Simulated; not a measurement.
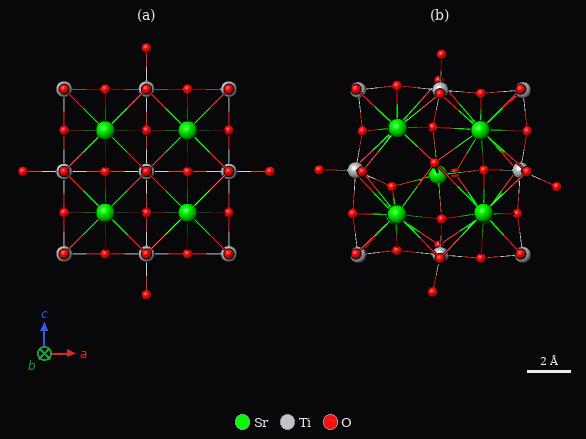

Left: perfect SrTiO$_{3}$. Right: the same region with one point defect, after relaxing the atoms in a supercell of 40 sites. Style: ball-and-stick. Shown: the atoms within 6.0 Å of one point, in a slice 4.2 Å thick across the line of sight, along the b axis.

The calculation used an electronic-structure code, DFT, PBEsol, PAW, plane waves. Set-up: plane-wave cutoff 420 eV; k-point mesh 1 × 1 × 1; mesh shifted by (0.25, 0.25, 0.25); collinear spin. Fermi-Dirac smearing of 0.01 eV. A uniform background neutralises the charged cell. The axes drawn are those of the host's conventional cell.

What kind of defect was made?

Answer. A titanium atom is replaced by strontium.

The charge state of the cell is +1.

How does the lattice respond?

Answer. In the host the Ti atom has 6 O at 1.95 Å; the Sr atom ends with 6 O at 2.25 to 2.29 Å. Of the host's atoms, an oxygen atom moves furthest from its site, by 0.82 Å. The Sr atom itself moves about 0.20 Å from where it was put, the exact value depending on how a shift of the host is counted. The cell's net moment is 1.00 μB.

Limits of the set-up: the periodic images lie only 7.8 Å apart, so the values are limited by the cell's size; the cell is charged, on a uniform background, and energies carry no finite-size correction.

The PBEsol relaxation behind this (40 atoms in its input) needed 14 s of wall time on one NVIDIA GB200 GPU, with 8 threads of Arm Neoverse V2. Command: `dft run in.yaml --threads 8 --pin off --max-ram 118750MiB --runs-dir r --events-out ev --progress --plain --backend cuda --devices 0, --max-vram 170GiB`. The machine was shared, and the program was a development build.
